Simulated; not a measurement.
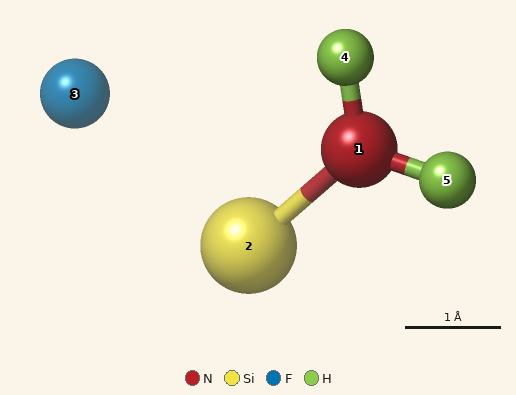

The structure as given in the input (ball-and-stick view, seen at a tilt; atoms are numbered from 1 in the order of the input). Sticks are drawn by distance; a stretched bond gets none, so the picture shows separate pieces.

**SiNH2F: single-point calculation**

System: SiNH2F.
Method: B3LYP/6-31G*, RKS.

A bond length was changed on purpose from its optimised value.

### Input file
```yaml
crystal:
  periodic: [false, false, false]
  atoms:
    - {symbol: N, position_ang: [-1.135956, -0.052302, -0.579302]}
    - {symbol: Si, position_ang: [-0.578556, -1.426002, 0.256898]}
    - {symbol: F, position_ang: [1.565400, -0.548800, 1.001500]}
    - {symbol: H, position_ang: [-0.629256, 0.817198, -0.669102]}
    - {symbol: H, position_ang: [-2.030356, -0.033302, -1.044202]}
basis:
  gaussian: {orbitals: 6-31G_st_-spherical.json}
hamiltonian: {xc: {name: B3LYP}}
accuracy: high
output: {orbitals: {seedname: orbitals}}
```

Run on 1 thread of AMD EPYC (Zen 3), 192 GiB of memory available, shared host.

Launched with:
```bash
dft run run.yaml --threads 1 --pin off --max-ram 2610MiB --events-out events.jsonl --progress --plain --runs-dir runs
```

### What the program printed
```
Functional definition: B3LYP
  name "B3LYP"
  parameter a0 = 0.2
  parameter ax = 0.72
  parameter ac = 0.81
  exchange = (1 - a0 - ax)*slater_x + ax*b88_x + a0*exact_x
  correlation = (1 - ac)*vwn_rpa_c + ac*lyp_c
1011 factors; integrals over basis functions are off by at most 5.1e-9 eV
mean field evaluation 1: about -12105.6648 eV, gradient 6.9e1 eV
mean field evaluation 2: about -11886.2185 eV, gradient 2.5e2 eV
mean field evaluation 4: about -12114.9947 eV, gradient 1.4e1 eV
mean field evaluation 8: about -12115.4650 eV, gradient 4.7e-1 eV
mean field evaluation 16: about -12115.4654 eV, gradient 7.2e-5 eV
mean field -12115.46543427 eV, -445.2351425522 hartree, gradient 3.2e-8 eV, S^2 0.000000; 0 other end points of the search recorded, 0 dependent functions left out
reference -12115.46546505 eV, -445.2351436830 hartree; 16, 16 occupied and 34, 34 virtual orbitals, 1011 factors
Total energy: -12115.46546505 eV, -445.2351436830 hartree
```

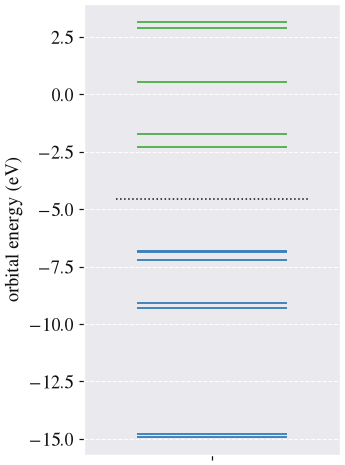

Orbital energies near the frontier; the dotted line parts filled from empty levels, and levels within 0.02 eV of each other stand side by side. Highest filled −6.81 eV, lowest empty −2.27 eV, 4.54 eV apart.

### Summary

```csv
quantity,value
outcome,converged
total energy,−445.235144 hartree
basis functions,50
SCF solution under orbital rotations,stable
HOMO,−6.81 eV
LUMO,−2.27 eV
wall time,2.2 s
peak memory,0.14 GiB
```
